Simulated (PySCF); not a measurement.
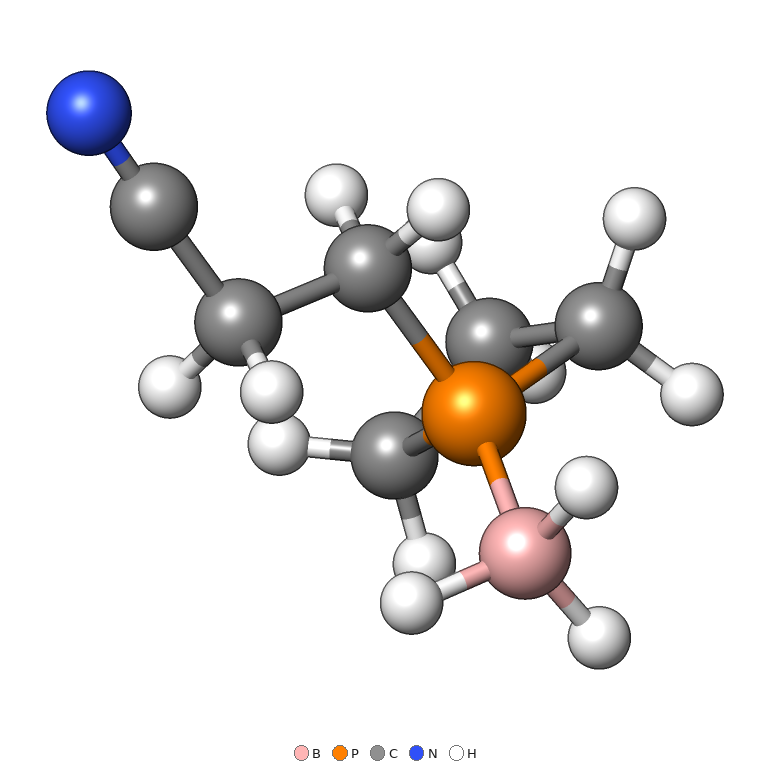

Figure drawn from computed geometries.

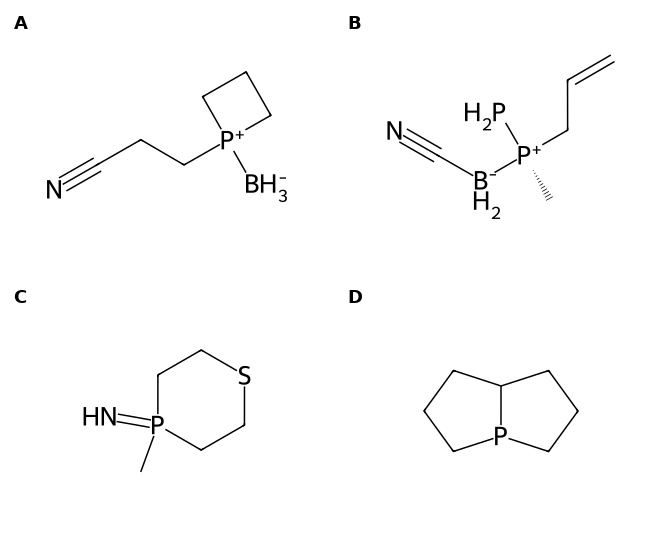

> The first picture shows one of the molecules drawn in the second. Which?

A, `[BH3-][P+]1(CCC#N)CCC1`.

Timing: 4 timed runs behind this (inputs of 20 to 22 atoms) needed 77 s to 3.8 min of wall time each, on one thread of various AMD EPYC and Arm Neoverse processors. The hosts were shared with other jobs, which can slow a run.
